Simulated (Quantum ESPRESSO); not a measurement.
# blue phosphorene, 1 layer: a series in biaxial strain, part 2 of 5

What law, if any, do the results for blue phosphorene, 1 layer follow against biaxial strain?

Quantum ESPRESSO 7.5; plane-wave DFT, PBE, GBRV ultrasoft pseudopotentials.

So far. Step 2 (Relaxing cell and ions of the reference):  The last row is no step: it is a fresh SCF in the final cell with a new plane-wave basis, +0 meV from the row before.

## 3. Relaxation with pw.x, -4 %

m0.relax.in

```
&control
  prefix = 'm0.relax'
  outdir = './out'
  pseudo_dir = './pseudo'
  nstep = 40
  forc_conv_thr = 0.0003
  calculation = 'relax'
  tstress = .true.
/
&system
  ibrav = 0
  nat = 2
  ntyp = 1
  ecutwfc = 50
  ecutrho = 250
  occupations = 'smearing'
  smearing = 'fd'
  degauss = 0.002
/
&electrons
  conv_thr = 1e-09
  mixing_beta = 0.4
  electron_maxstep = 120
  mixing_mode = 'plain'
/
&ions
/
ATOMIC_SPECIES
  P   30.9738  p_pbe_v1.5.uspp.F.UPF
CELL_PARAMETERS angstrom
  3.14889525312000 0.00000000000000 0.00000000000000
  -1.57444762656000 2.72702328288000 0.00000000000000
  0.00000000000000 0.00000000000000 16.24000000000000
ATOMIC_POSITIONS crystal
  P   0.666666666700 0.333333333300 0.461799576500
  P   0.333333333300 0.666666666700 0.538200423500
K_POINTS automatic
  12 12 1 0 0 0
```

Run with:

```sh
$ OMP_NUM_THREADS=1 mpirun -n 4 pw.x -nk 4 -in m0.relax.in > m0.relax.out
```

Output:

```text
[banner, memory and clock lines left out]
Program PWSCF v.7.5 starts
[citation notice left out]

[...]
Message from routine setup:
[...]
bravais-lattice index     =            0
     lattice parameter (alat)  =       5.9505  a.u.
     unit-cell volume          =     941.0868 (a.u.)^3
     number of atoms/cell      =            2
     number of atomic types    =            1
     number of electrons       =        10.00
     number of Kohn-Sham states=            9
     kinetic-energy cutoff     =      50.0000  Ry
     charge density cutoff     =     250.0000  Ry
     scf convergence threshold =      1.0E-09
     mixing beta               =       0.4000
     number of iterations used =            8  plain     mixing
     energy convergence thresh.=      1.0E-04
     force convergence thresh. =      3.0E-04
     Exchange-correlation=  SLA  PW   PBX  PBC
                           (   1   4   3   4   0   0   0)
     nstep                     =           40

[...]
PseudoPot. # 1 for P  read from file:
     ./pseudo/p_pbe_v1.5.uspp.F.UPF
     Pseudo is Ultrasoft + core correction, Zval =  5.0
     Generated by new atomic code, or converted to UPF format
     Using radial grid of  903 points,  6 beta functions with:
                l(1) =   0
                l(2) =   0
                l(3) =   1
                l(4) =   1
                l(5) =   2
                l(6) =   2
     Q(r) pseudized with  8 coefficients,  rinner =    1.300   1.300   1.300
                                                       1.300   1.300

     atomic species   valence    mass     pseudopotential
     P                 5.00    30.97380     P ( 1.00)

     12 Sym. Ops., with inversion, found

[...]
number of k points=    19  Fermi-Dirac smearing, width (Ry)=  0.0020
[...]
Dense  grid:    62669 G-vectors     FFT dimensions: (  30,  30, 160)

     Smooth grid:    45133 G-vectors     FFT dimensions: (  27,  27, 144)

     Initial potential from superposition of free atoms

     starting charge       9.9997, renormalised to      10.0000

     negative rho (up, down):  3.898E-05 0.000E+00
     Starting wfcs are    8 randomized atomic wfcs +    1 random wfcs

     per-process dynamical memory:    39.7 Mb

     Self-consistent Calculation

     iteration #  1     ecut=    50.00 Ry     beta= 0.40
     Davidson diagonalization with overlap
     ethr =  1.00E-02,  avg # of iterations =  5.0

     Threshold (ethr) on eigenvalues was too large:
     Diagonalizing with lowered threshold

     Davidson diagonalization with overlap
     ethr =  3.57E-04,  avg # of iterations =  2.3

     negative rho (up, down):  4.999E-06 0.000E+00

     total energy              =     -31.02556774 Ry
     estimated scf accuracy    <       0.03656162 Ry

     iteration #  2     ecut=    50.00 Ry     beta= 0.40
[...]
negative rho (up, down):  3.001E-05 0.000E+00

[...]
total energy              =     -31.02443105 Ry
     estimated scf accuracy    <       0.00944463 Ry

     iteration #  3     ecut=    50.00 Ry     beta= 0.40
[...]
negative rho (up, down):  4.043E-05 0.000E+00

[...]
total energy              =     -31.02508046 Ry
     estimated scf accuracy    <       0.00045445 Ry

     iteration #  4     ecut=    50.00 Ry     beta= 0.40
[...]
negative rho (up, down):  4.801E-05 0.000E+00

[...]
total energy              =     -31.02522878 Ry
     estimated scf accuracy    <       0.00003529 Ry

     iteration #  5     ecut=    50.00 Ry     beta= 0.40
[...]
negative rho (up, down):  5.297E-05 0.000E+00

[...]
total energy              =     -31.02530544 Ry
     estimated scf accuracy    <       0.00000450 Ry

     iteration #  6     ecut=    50.00 Ry     beta= 0.40
[...]
negative rho (up, down):  5.608E-05 0.000E+00

[...]
total energy              =     -31.02530779 Ry
     estimated scf accuracy    <       0.00000009 Ry

     iteration #  7     ecut=    50.00 Ry     beta= 0.40
[...]
negative rho (up, down):  5.799E-05 0.000E+00

[...]
total energy              =     -31.02530821 Ry
     estimated scf accuracy    <       0.00000003 Ry

     iteration #  8     ecut=    50.00 Ry     beta= 0.40
[...]
negative rho (up, down):  5.919E-05 0.000E+00

[...]
total energy              =     -31.02530822 Ry
     estimated scf accuracy    <          2.1E-09 Ry

     iteration #  9     ecut=    50.00 Ry     beta= 0.40
[...]
negative rho (up, down):  6.104E-05 0.000E+00

[...]
End of self-consistent calculation

          k = 0.0000 0.0000 0.0000 (  5673 PWs)   bands (ev):

   -17.6532  -9.5968  -3.5449  -2.5592  -2.5592   1.5469   1.5469   2.1112
     2.4397

          k = 0.0000 0.0962 0.0000 (  5649 PWs)   bands (ev):

   -17.5295  -9.4954  -3.5277  -3.4601  -2.8560   1.2633   1.9273   2.5629
     2.9719

[...]
the Fermi energy is    -1.5367 ev

!    total energy              =     -31.02530821 Ry
     estimated scf accuracy    <          9.9E-10 Ry
     smearing contrib. (-TS)   =      -0.00000000 Ry
     internal energy E=F+TS    =     -31.02530821 Ry

     The total energy is F=E-TS. E is the sum of the following terms:
     one-electron contribution =    -133.42933785 Ry
     hartree contribution      =      68.34970201 Ry
     xc contribution           =     -11.87066656 Ry
     ewald contribution        =      45.92499419 Ry

     convergence has been achieved in   9 iterations

     negative rho (up, down):  6.104E-05 0.000E+00

     Forces acting on atoms (cartesian axes, Ry/au):

     atom    1 type  1   force =     0.00000000    0.00000000   -0.02186926
     atom    2 type  1   force =     0.00000000    0.00000000    0.02186926

     Total force =     0.030928     Total SCF correction =     0.000053

     Computing stress (Cartesian axis) and pressure

     negative rho (up, down):  6.104E-05 0.000E+00
          total   stress  (Ry/bohr**3)                   (kbar)     P=       21.27
   0.00018965  -0.00000000   0.00000000           27.90       -0.00        0.00
   0.00000000   0.00018965   0.00000000            0.00       27.90        0.00
   0.00000000   0.00000000   0.00005453            0.00        0.00        8.02

     BFGS Geometry Optimization
     Energy error            =      9.6E-04 Ry
     Gradient error          =      2.2E-02 Ry/Bohr

     number of scf cycles    =   1
     number of bfgs steps    =   0

     energy             new  =     -31.0253082096 Ry

     new trust radius        =       0.0218692605 bohr
     new conv_thr            =       0.0000000010 Ry

ATOMIC_POSITIONS (crystal)
P                0.6666666667        0.3333333333        0.4610869709
P                0.3333333333        0.6666666667        0.5389130291

[...]
NEW-OLD atomic charge density approx. for the potential

     negative rho (up, down):  6.249E-05 0.000E+00

     per-process dynamical memory:    43.0 Mb

     Self-consistent Calculation

     iteration #  1     ecut=    50.00 Ry     beta= 0.40
     Davidson diagonalization with overlap
     ethr =  1.00E-06,  avg # of iterations =  6.1

     negative rho (up, down):  6.037E-05 0.000E+00

     total energy              =     -31.02588376 Ry
     estimated scf accuracy    <       0.00007254 Ry

[...]
iteration #  6     ecut=    50.00 Ry     beta= 0.40
[...]
negative rho (up, down):  6.083E-05 0.000E+00

[...]
End of self-consistent calculation

[...]
the Fermi energy is    -1.4634 ev

!    total energy              =     -31.02589705 Ry
     estimated scf accuracy    <          1.5E-10 Ry
     smearing contrib. (-TS)   =      -0.00000000 Ry
     internal energy E=F+TS    =     -31.02589705 Ry

     The total energy is F=E-TS. E is the sum of the following terms:
     one-electron contribution =    -132.87162842 Ry
     hartree contribution      =      68.09294610 Ry
     xc contribution           =     -11.85511956 Ry
     ewald contribution        =      45.60790483 Ry

     convergence has been achieved in   6 iterations

     negative rho (up, down):  6.083E-05 0.000E+00

     Forces acting on atoms (cartesian axes, Ry/au):

     atom    1 type  1   force =     0.00000000    0.00000000   -0.00511346
     atom    2 type  1   force =     0.00000000    0.00000000    0.00511346

     Total force =     0.007232     Total SCF correction =     0.000010

     Computing stress (Cartesian axis) and pressure

     negative rho (up, down):  6.083E-05 0.000E+00
          total   stress  (Ry/bohr**3)                   (kbar)     P=       17.90
   0.00017606  -0.00000000   0.00000000           25.90       -0.00        0.00
   0.00000000   0.00017606   0.00000000            0.00       25.90        0.00
   0.00000000   0.00000000   0.00001291            0.00        0.00        1.90

     Energy error            =      5.9E-04 Ry
     Gradient error          =      5.1E-03 Ry/Bohr

     number of scf cycles    =   2
     number of bfgs steps    =   1

     energy             old  =     -31.0253082096 Ry
     energy             new  =     -31.0258970537 Ry

     CASE: energy            _new < energy            _old

     new trust radius        =       0.0066739635 bohr
     new conv_thr            =            5.9E-11 Ry

ATOMIC_POSITIONS (crystal)
P                0.6666666667        0.3333333333        0.4608695011
P                0.3333333333        0.6666666667        0.5391304989

[...]
NEW-OLD atomic charge density approx. for the potential

     negative rho (up, down):  6.076E-05 0.000E+00

     per-process dynamical memory:    43.0 Mb

     Self-consistent Calculation

     iteration #  1     ecut=    50.00 Ry     beta= 0.40
     Davidson diagonalization with overlap
     ethr =  1.00E-06,  avg # of iterations =  3.4

     Threshold (ethr) on eigenvalues was too large:
     Diagonalizing with lowered threshold

     Davidson diagonalization with overlap
     ethr =  8.56E-08,  avg # of iterations =  2.6

     negative rho (up, down):  6.066E-05 0.000E+00

     total energy              =     -31.02593030 Ry
     estimated scf accuracy    <       0.00000693 Ry

[...]
iteration #  6     ecut=    50.00 Ry     beta= 0.40
[...]
negative rho (up, down):  6.077E-05 0.000E+00

[...]
End of self-consistent calculation

          k = 0.0000 0.0000 0.0000 (  5673 PWs)   bands (ev):

   -17.4633  -9.6231  -3.6081  -2.3268  -2.3268   1.6747   1.6747   2.2287
     2.4629

          k = 0.0000 0.0962 0.0000 (  5649 PWs)   bands (ev):

   -17.3396  -9.5220  -3.5240  -3.3001  -2.6258   1.3854   2.0409   2.5260
     3.0882

[...]
the Fermi energy is    -1.4425 ev

!    total energy              =     -31.02593164 Ry
     estimated scf accuracy    <          2.2E-11 Ry
     smearing contrib. (-TS)   =      -0.00000000 Ry
     internal energy E=F+TS    =     -31.02593164 Ry

     The total energy is F=E-TS. E is the sum of the following terms:
     one-electron contribution =    -132.70047542 Ry
     hartree contribution      =      68.01411024 Ry
     xc contribution           =     -11.85039118 Ry
     ewald contribution        =      45.51082471 Ry

     convergence has been achieved in   6 iterations

     negative rho (up, down):  6.077E-05 0.000E+00

     Forces acting on atoms (cartesian axes, Ry/au):

     atom    1 type  1   force =     0.00000000    0.00000000   -0.00007329
     atom    2 type  1   force =     0.00000000    0.00000000    0.00007329

     Total force =     0.000104     Total SCF correction =     0.000005

     Computing stress (Cartesian axis) and pressure

     negative rho (up, down):  6.077E-05 0.000E+00
          total   stress  (Ry/bohr**3)                   (kbar)     P=       16.89
   0.00017220  -0.00000000   0.00000000           25.33       -0.00        0.00
  -0.00000000   0.00017220   0.00000000           -0.00       25.33        0.00
  -0.00000000  -0.00000000   0.00000013           -0.00       -0.00        0.02

     Energy error            =      3.5E-05 Ry
     Gradient error          =      7.3E-05 Ry/Bohr

     bfgs converged in   3 scf cycles and   2 bfgs steps
     (criteria: energy <  1.0E-04 Ry, force <  3.0E-04 Ry/Bohr)

     End of BFGS Geometry Optimization

     Final energy             =     -31.0259316433 Ry

     File ./out/m0.relax.bfgs deleted, as requested
Begin final coordinates

ATOMIC_POSITIONS (crystal)
P                0.6666666667        0.3333333333        0.4608695011
P                0.3333333333        0.6666666667        0.5391304989
End final coordinates

[...]
```

Elapsed: 18 s, on 4 MPI ranks of Arm Neoverse V1, shared host; peak memory 0.47 GiB.

Relaxation path:

```tsv
step	energy less that of the first step (eV)	largest force (eV/Å)
1	0.0000	0.5623
2	-0.0080	0.1315
3	-0.0085	0.0019
```

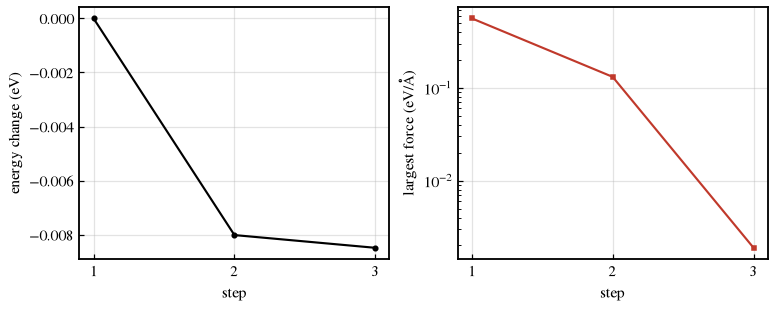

Energy and largest force along the relaxation.

The atoms that moved most (Å):

```tsv
atom	dx	dy	dz	length
P1	0.000	0.000	-0.015	0.015
P2	0.000	0.000	0.015	0.015
```

The relaxed structure:

```
CELL_PARAMETERS angstrom
3.14890 0.00000 0.00000
-1.57445 2.72702 0.00000
0.00000 0.00000 16.24000
ATOMIC_POSITIONS crystal
P 0.66667 0.33333 0.46087
P 0.33333 0.66667 0.53913
```

The relaxation lowers the energy by 4 meV an atom.

Numbers from this step:

| Property | Result |
| --- | --- |
| free energy | -422.1293 eV |
| Fermi energy | -1.442 eV |

## 4. Ground state, -4 %

The self-consistent run of this member.

m0.scf.in

```
&control
  prefix = 'm0.scf'
  outdir = './out'
  pseudo_dir = './pseudo'
  calculation = 'scf'
  tprnfor = .true.
/
&system
  ibrav = 0
  nat = 2
  ntyp = 1
  ecutwfc = 40
  ecutrho = 200
  occupations = 'smearing'
  smearing = 'fd'
  degauss = 0.002
  nbnd = 9
/
&electrons
  conv_thr = 1e-09
  mixing_beta = 0.4
  electron_maxstep = 120
  mixing_mode = 'plain'
/
ATOMIC_SPECIES
  P   30.9738  p_pbe_v1.5.uspp.F.UPF
CELL_PARAMETERS angstrom
  3.14889525312000 0.00000000000000 0.00000000000000
  -1.57444762656000 2.72702328288000 0.00000000000000
  0.00000000000000 0.00000000000000 16.24000000000000
ATOMIC_POSITIONS crystal
  P   0.666666666700 0.333333333300 0.460869501100
  P   0.333333333300 0.666666666700 0.539130498900
K_POINTS automatic
  12 12 1 0 0 0
```

Run with:

```sh
$ OMP_NUM_THREADS=1 mpirun -n 4 pw.x -nk 4 -in m0.scf.in > m0.scf.out
```

Output:

```text
[banner, memory and clock lines left out]
Program PWSCF v.7.5 starts
[citation notice left out]

[...]
Message from routine setup:
[...]
bravais-lattice index     =            0
     lattice parameter (alat)  =       5.9505  a.u.
     unit-cell volume          =     941.0868 (a.u.)^3
     number of atoms/cell      =            2
     number of atomic types    =            1
     number of electrons       =        10.00
     number of Kohn-Sham states=            9
     kinetic-energy cutoff     =      40.0000  Ry
     charge density cutoff     =     200.0000  Ry
     scf convergence threshold =      1.0E-09
     mixing beta               =       0.4000
     number of iterations used =            8  plain     mixing
     Exchange-correlation=  SLA  PW   PBX  PBC
                           (   1   4   3   4   0   0   0)

[...]
PseudoPot. # 1 for P  read from file:
     ./pseudo/p_pbe_v1.5.uspp.F.UPF
     Pseudo is Ultrasoft + core correction, Zval =  5.0
     Generated by new atomic code, or converted to UPF format
     Using radial grid of  903 points,  6 beta functions with:
                l(1) =   0
                l(2) =   0
                l(3) =   1
                l(4) =   1
                l(5) =   2
                l(6) =   2
     Q(r) pseudized with  8 coefficients,  rinner =    1.300   1.300   1.300
                                                       1.300   1.300

     atomic species   valence    mass     pseudopotential
     P                 5.00    30.97380     P ( 1.00)

     12 Sym. Ops., with inversion, found

[...]
number of k points=    19  Fermi-Dirac smearing, width (Ry)=  0.0020
[...]
Dense  grid:    45133 G-vectors     FFT dimensions: (  27,  27, 144)

     Smooth grid:    32025 G-vectors     FFT dimensions: (  24,  24, 125)

     Initial potential from superposition of free atoms

     starting charge       9.9997, renormalised to      10.0000

     negative rho (up, down):  6.091E-05 0.000E+00
     Starting wfcs are    8 randomized atomic wfcs +    1 random wfcs

     per-process dynamical memory:    29.9 Mb

     Self-consistent Calculation

     iteration #  1     ecut=    40.00 Ry     beta= 0.40
     Davidson diagonalization with overlap
     ethr =  1.00E-02,  avg # of iterations =  4.6

     Threshold (ethr) on eigenvalues was too large:
     Diagonalizing with lowered threshold

     Davidson diagonalization with overlap
     ethr =  3.50E-04,  avg # of iterations =  3.2

     negative rho (up, down):  9.862E-05 0.000E+00

     total energy              =     -31.02593623 Ry
     estimated scf accuracy    <       0.03590360 Ry

     iteration #  2     ecut=    40.00 Ry     beta= 0.40
[...]
negative rho (up, down):  1.281E-04 0.000E+00

[...]
total energy              =     -31.02501929 Ry
     estimated scf accuracy    <       0.00905252 Ry

     iteration #  3     ecut=    40.00 Ry     beta= 0.40
[...]
negative rho (up, down):  1.384E-04 0.000E+00

[...]
total energy              =     -31.02565911 Ry
     estimated scf accuracy    <       0.00050935 Ry

     iteration #  4     ecut=    40.00 Ry     beta= 0.40
[...]
negative rho (up, down):  1.454E-04 0.000E+00

[...]
total energy              =     -31.02579171 Ry
     estimated scf accuracy    <       0.00003954 Ry

     iteration #  5     ecut=    40.00 Ry     beta= 0.40
[...]
negative rho (up, down):  1.493E-04 0.000E+00

[...]
total energy              =     -31.02588034 Ry
     estimated scf accuracy    <       0.00000458 Ry

     iteration #  6     ecut=    40.00 Ry     beta= 0.40
[...]
negative rho (up, down):  1.520E-04 0.000E+00

[...]
total energy              =     -31.02588313 Ry
     estimated scf accuracy    <       0.00000009 Ry

     iteration #  7     ecut=    40.00 Ry     beta= 0.40
[...]
negative rho (up, down):  1.536E-04 0.000E+00

[...]
total energy              =     -31.02588356 Ry
     estimated scf accuracy    <       0.00000002 Ry

     iteration #  8     ecut=    40.00 Ry     beta= 0.40
[...]
negative rho (up, down):  1.546E-04 0.000E+00

[...]
total energy              =     -31.02588358 Ry
     estimated scf accuracy    <          2.1E-09 Ry

     iteration #  9     ecut=    40.00 Ry     beta= 0.40
[...]
negative rho (up, down):  1.552E-04 0.000E+00

[...]
total energy              =     -31.02588358 Ry
     estimated scf accuracy    <          1.0E-09 Ry

     iteration # 10     ecut=    40.00 Ry     beta= 0.40
[...]
negative rho (up, down):  1.562E-04 0.000E+00

[...]
End of self-consistent calculation

          k = 0.0000 0.0000 0.0000 (  3955 PWs)   bands (ev):

   -17.4634  -9.6231  -3.6082  -2.3268  -2.3268   1.6748   1.6748   2.2255
     2.4535

          k = 0.0000 0.0962 0.0000 (  3971 PWs)   bands (ev):

   -17.3397  -9.5221  -3.5241  -3.3001  -2.6258   1.3854   2.0410   2.5138
     3.0223

[...]
the Fermi energy is    -1.4426 ev

!    total energy              =     -31.02588359 Ry
     estimated scf accuracy    <          1.1E-10 Ry
     smearing contrib. (-TS)   =      -0.00000000 Ry
     internal energy E=F+TS    =     -31.02588359 Ry

     The total energy is F=E-TS. E is the sum of the following terms:
     one-electron contribution =    -132.70016234 Ry
     hartree contribution      =      68.01389298 Ry
     xc contribution           =     -11.85043891 Ry
     ewald contribution        =      45.51082467 Ry

     convergence has been achieved in  10 iterations

     negative rho (up, down):  1.562E-04 0.000E+00

     Forces acting on atoms (cartesian axes, Ry/au):

     atom    1 type  1   force =     0.00000000    0.00000000   -0.00007838
     atom    2 type  1   force =     0.00000000    0.00000000    0.00007838

     Total force =     0.000111     Total SCF correction =     0.000019
     SCF correction compared to forces is large: reduce conv_thr to get better values

[...]
```

The job ended after 5.5 s (4 MPI ranks; peak memory 0.38 GiB).

This step gave:

```
free energy                          : -422.1287 eV
Fermi energy                         : -1.443 eV
valence top, on the run's zero       : -2.327 eV
conduction bottom, on the run's zero : -0.8999 eV
gap by band count                    : 1.427 eV
```

(Continued in part 3 of 5.)

[Logs are printed without paths, hosts, clocks, repeated set-up lines and the standing remarks that a program may print on its own settings, such as how far it seeks lower states.]

[Hosts, paths, dates, database ids (printed as entryN), source tags and the programs' standing remarks are cut or masked in the printed files.]

[Maps of the electrostatic potential energy from the unnamed code leave out the sawtooth potential of an applied field or a dipole correction, so their vacuum need not be flat; planar profiles and work functions include it.]
